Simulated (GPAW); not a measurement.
AlClF: property calculation

The run: property calculation of AlClF, multiplicity 2. Method and program: LDA (PW92)/real-space grid, UKS, scalar-relativistic datasets (GPAW 26.7.0).

Some settings of this run were made unusual or wrong on purpose. The geometry comes from this level: GFN2-xTB.

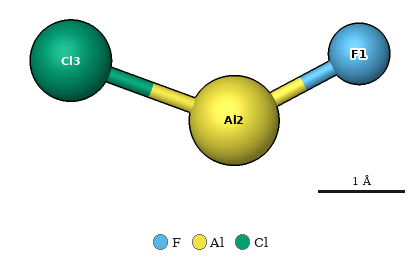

The structure (ball-and-stick view, seen on its broad side; atoms are numbered from 1 in the order of the input). Sticks mark near contacts. Bond lengths as drawn: Al–Cl 2.05 Å and Al–F 1.66 Å.

**The input (gs.py)**
```python
import numpy as np
from ase.io import read
from ase.units import Debye
from gpaw import GPAW

mol = read("gs.sdf")
mol.center(vacuum=4.5)
mol.set_initial_magnetic_moments([0.333333, 0.333333, 0.333333])

calc = GPAW(mode="fd",
            h=0.2,
            xc="LDA",
            occupations={"name": "fermi-dirac", "width": 0.02, "fixmagmom": True},
            convergence={"energy": 0.5, "density": 0.5, "eigenstates": 1.0},
            maxiter=82,
            symmetry="off",
            txt="-")
mol.calc = calc

energy = mol.get_potential_energy()
print(f"Energy                  {energy:.5f} eV")
forces = mol.get_forces()
print("Forces (eV/Ang)")
for symbol, f in zip(mol.symbols, forces):
    print(f'{symbol:2} {f[0]:9.4f} {f[1]:9.4f} {f[2]:9.4f}')
dipole = mol.get_dipole_moment() / Debye
print(f"Dipole: {np.linalg.norm(dipole):.3f} D")
```

**File gs.sdf**
```

     RDKit          3D

  3  2  0  0  0  0  0  0  0  0999 V2000
   -1.1021    1.1225   -0.4893 F   0  0  0  0  0  0  0  0  0  0  0  0
   -0.3350   -0.3286   -0.2168 Al  0  0  0  0  0  2  0  0  0  0  0  0
    1.4371   -0.7940    0.7060 Cl  0  0  0  0  0  0  0  0  0  0  0  0
  2  1  1  0
  3  2  1  0
M  RAD  1   2   2
M  END
$$$$
```

Hardware: 1 thread of Arm Neoverse V2, 24 GiB of memory available, shared host.

Launch command:
```bash
python gs.py > gs.log
```

**The program's output**
```
__  _  _
 | _ |_)|_||  |
 |__||  | ||/\| - 26.7.0

units:  Angstrom and eV
cores:  1
OpenMP: False

Versions:
  Python: 3.12.14
  ASE:    3.29.0
  Numpy:  2.5.5
  Scipy:  1.18.1
  Libxc:  7.0.0

        _gpaw.cpython-312-aarch64-linux-gnu.so

Input parameters:
  mode=FD(),
  convergence={'energy': 0.5, 'density': 0.5, 'eigenstates': 1.0},
  h=0.2,
  maxiter=82,
  occupations=Occupations(name='fermi-dirac', width=0.02, fixmagmom=True),
  symmetry=Symmetry(point_group=False, time_reversal=False),
  xc=XC(name='LDA')

Diagonalizing LCAO Hamiltonian
Converting LCAO to fd mode
        .---------------------------.
       /|                           |
      / |                           |
     /  |                           |
    /   |                           |
   /    |                           |
  /     |                           |
 *      |                           |
 |      |                           |
 |      |                           |
 |      |       F    Cl             |
 |      |        Al                 |
 |      |                           |
 |      .---------------------------.
 |     /                           /
 |    /                           /
 |   /                           /
 |  /                           /
 | /                           /
 |/                           /
 *---------------------------*

Atoms  # Å, Bohr magnetons
|   | symbol |        x |        y |        z |    initial magnetic moments |
|---|--------|----------|----------|----------|-----------------------------|
| 0 |      F | 4.500000 | 6.416500 | 4.500000 | ( 0.0000,  0.0000,  0.3333) |
| 1 |     Al | 5.267100 | 4.965400 | 4.772500 | ( 0.0000,  0.0000,  0.3333) |
| 2 |     Cl | 7.039200 | 4.500000 | 5.695300 | ( 0.0000,  0.0000,  0.3333) |

Unit cell  # Å
| periodic |         x |         y |         z |   lengths |    angles |
|----------|-----------|-----------|-----------|-----------|-----------|
|       no | 11.539200 |  0.000000 |  0.000000 | 11.539200 | 90.000000 |
|       no |  0.000000 | 10.916500 |  0.000000 | 10.916500 | 90.000000 |
|       no |  0.000000 |  0.000000 | 10.195300 | 10.195300 | 90.000000 |

Number of symmetries: 1
Symmetry operations  # r_c * U_cc + t_c -> r_c
|   | kind |            matrix            |
|---|------|------------------------------|
| 0 |  E   |  1, 0, 0,  0, 1, 0,  0, 0, 1 |

BZ-sampling:
  Number of BZ points: 1
  Number of IBZ points: 1

  Monkhorst-Pack size: [1, 1, 1]
  Monkhorst-Pack shift: [0, 0, 0]

K-points  # in reciprocal-cell coordinates
|   |                                coordinates |     weight |
|---|--------------------------------------------|------------|
| 0 | (  0.00000000,   0.00000000,   0.00000000) | 1.00000000 |

Uniform wave function grid shape: (np.int64(55), np.int64(55), np.int64(51))
Spin-components: 2 (collinear spins)
Bands:           12
Projectors:      15
Spin-degeneracy: 1
Datatype:        float64

  Storage: CPU
  Wave functions: 29_620_800 bytes (29_620_800 per core)

Parallelization:
  kpt:    1
  domain: 1
  band:   1

Density:
  Valence electrons: 17.0
  Components: 2
  Grid points: [56 56 52]
  Charge: 0.0  # |e|

Potential:
  Grid points: [56 56 52]

species:
  F:
    name:    Fluorine
    Z:       9.0
    valence: 7
    core:    2
    charge:  0.0  # [|e|]
    file:    F.LDA.gz
    compensation charges:
      type: gauss
      rc: 0.20  # [Å]
      lmax: 2
    cutoffs:
      filter: 1.14  # [Å]
      core: 0.74  # [Å]
    projectors
    | kind |    occ | energy [eV] | rcut [Å] |
    |------|--------|-------------|----------|
    |   2s |  2.000 |     -29.647 |    0.635 |
    |   2p |  5.000 |     -11.293 |    0.635 |
    |    s |        |      -2.435 |    0.635 |
    |    p |        |      15.918 |    0.635 |
    |    d |        |       0.000 |    0.635 |

    Using partial waves for F as LCAO basis

  Al:
    name:    Aluminium
    Z:       13.0
    valence: 3
    core:    10
    charge:  0.0  # [|e|]
    file:    Al.LDA.gz
    compensation charges:
      type: gauss
      rc: 0.34  # [Å]
      lmax: 2
    cutoffs:
      filter: 1.91  # [Å]
      core: 2.36  # [Å]
    projectors
    | kind |    occ | energy [eV] | rcut [Å] |
    |------|--------|-------------|----------|
    |   3s |  2.000 |      -7.830 |    1.085 |
    |   3p |  1.000 |      -2.783 |    1.085 |
    |    s |        |      19.382 |    1.085 |
    |    p |        |      24.428 |    1.085 |
    |    d |        |       0.000 |    1.085 |

    Using partial waves for Al as LCAO basis

  Cl:
    name:    Chlorine
    Z:       17.0
    valence: 7
    core:    10
    charge:  0.0  # [|e|]
    file:    Cl.LDA.gz
    compensation charges:
      type: gauss
      rc: 0.25  # [Å]
      lmax: 2
    cutoffs:
      filter: 1.40  # [Å]
      core: 1.49  # [Å]
    projectors
    | kind |    occ | energy [eV] | rcut [Å] |
    |------|--------|-------------|----------|
    |   3s |  2.000 |     -20.688 |    0.794 |
    |   3p |  5.000 |      -8.701 |    0.794 |
    |    s |        |       6.523 |    0.794 |
    |    p |        |      18.511 |    0.794 |
    |    d |        |       0.000 |    0.794 |

    Using partial waves for Cl as LCAO basis

Reference energy: -21796.509733  # eV

eigensolver:
  PPCG
  Converge bands: occupied
  niter=2

density mixing:
  MSR1-Mixer
  Pratt-step length: 0.05
  Maximum mixing coefficient: 0.75
  Old densities: 10
  SVD Regularization: 0.005
  Good broyden scale: 1.0
  Trust region scale: 1.0
  Backstep threshold: 4.0
  History deletion threshold: 6.0
  Fourier metric: weight=20.0, sigma=0.015

occupation numbers:
  Fixed magnetic moment: 1.000
  Fermi-Dirac:
    width: 0.0200  # eV

FastPoissonSolver using
    Stencil: 6*3+1=19 point O(h^6) finite-difference Laplacian
    FFT axes: []
    FST axes: [np.int64(2), np.int64(0), np.int64(1)]

xc functional:
  name: None
interpolation: tri-quintic # 5. degree polynomial

Initialization done in: 1.578 s

convergence criteria:
- Maximum [total energy] change in last 3 cyles: 0.5 eV / valence electron
- Maximum integral of absolute [dens]ity change: 0.5 electrons / valence electron
- Maximum integral of absolute [eigenst]ate change: 1 eV^2 / valence electron
maximum number of iterations: 82

SCF iterations
|iter     |     time |      energy | eigst |  dens |  magmom |
|---------|----------|-------------|-------|-------|---------|
|iter:   1| 00:00:03 |  -13.167978 | +0.73 |       |  +0.9854|
|iter:   2| 00:00:04 |  -12.949250 | -0.29c| -0.75c|  +0.9862|
|iter:   3| 00:00:05 |  -12.186936c| +0.19 | -0.78c|  +0.9934|
|iter:   4| 00:00:06 |  -12.215641c| -0.54c| -1.17c|  +0.9964|

Converged in 4 steps
SCF loop duration: 3.619 s (0.905 s/step)
Energy contributions relative to reference atoms: (reference = -21796.509733)

Energy contributions:
  Kinetic:          19.203860
  Coulomb:         -20.352208
  Zero:              1.461174
  External:          0.000000
  Xc:              -12.528467
  Entropy:          -0.000000
  Spinorbit:         0.000000
  ----------------------------
  Free energy:     -12.215641
  Extrapolated:    -12.215641

dipole moment: (-0.002999, -0.226455, -0.025593)  # |e|*Ang

Total magnetic moment: (0.000000, 0.000000, 0.996443)

Local magnetic moments
|        x |        y |        z |
|----------|----------|----------|
| 0.000000 | 0.000000 | 0.096767 |  # F    0
| 0.000000 | 0.000000 | 0.185405 |  # Al   1
| 0.000000 | 0.000000 | 0.081299 |  # Cl   2

Fermi levels: -5.140, -4.807
Eigenvalues  # (at kpt = [0.000, 0.000, 0.000])
| band index |      eig [eV] | occ [0-1] |      eig [eV] | occ [0-1] |
|------------|---------------|-----------|---------------|-----------|
|          0 |       -29.007 |     1.000 |       -28.781 |     1.000 |
|          1 |       -21.039 |     1.000 |       -20.866 |     1.000 |
|          2 |       -12.061 |     1.000 |       -11.794 |     1.000 |
|          3 |       -10.665 |     1.000 |       -10.443 |     1.000 |
|          4 |       -10.469 |     1.000 |       -10.271 |     1.000 |
|          5 |       -10.391 |     1.000 |       -10.171 |     1.000 |
|          6 |        -8.864 |     1.000 |        -8.732 |     1.000 |
|          7 |        -8.802 |     1.000 |        -8.660 |     1.000 |
|          8 |        -5.430 |     1.000 |        -4.516 |     0.000 |
|          9 |        -2.503 |     0.000 |        -1.931 |     0.000 |
|         10 |        -1.167 |     0.000 |        -0.846 |     0.000 |
|         11 |        -0.004 |     0.000 |         0.294 |     0.000 |

Gap: 0.914 eV
Transition (v -> c):
  (s=0, k=0, n=8, [0.00, 0.00, 0.00]) -> (s=1, k=0, n=8, [0.00, 0.00, 0.00])
No difference between direct/indirect transitions
vacuum-level: 0.000  # V
Energy                  -12.21564 eV

Forces  # eV/Ang
|        x |       y |        z |
|----------|---------|----------|
| -0.45710 | 0.68824 | -0.22488 |  # F    0
| -0.79575 | 0.01291 | -0.45269 |  # Al   1
| -0.64895 | 0.38003 | -0.21857 |  # Cl   2

Force computation time: 0.050  # s
Forces (eV/Ang)
F    -0.4571    0.6882   -0.2249
Al   -0.7957    0.0129   -0.4527
Cl   -0.6489    0.3800   -0.2186
Dipole: 1.095 D
```

**What the run reported**

| quantity | value |
| --- | --- |
| outcome | converged |
| energy relative to the program's reference atoms | −12.2156 eV |
| largest force | 0.916 eV/Å |
| dipole moment | 1.09 D |
| wall time | 5.8 s |
| peak memory | 0.48 GiB |

**Diagnosis**

Some settings of this run were drawn to be unusual or wrong (conv set to {"energy": 0.5, "density": 0.5, "eigenstates": 1.0}). It converged; results that depend on the unusual settings are not reference values.
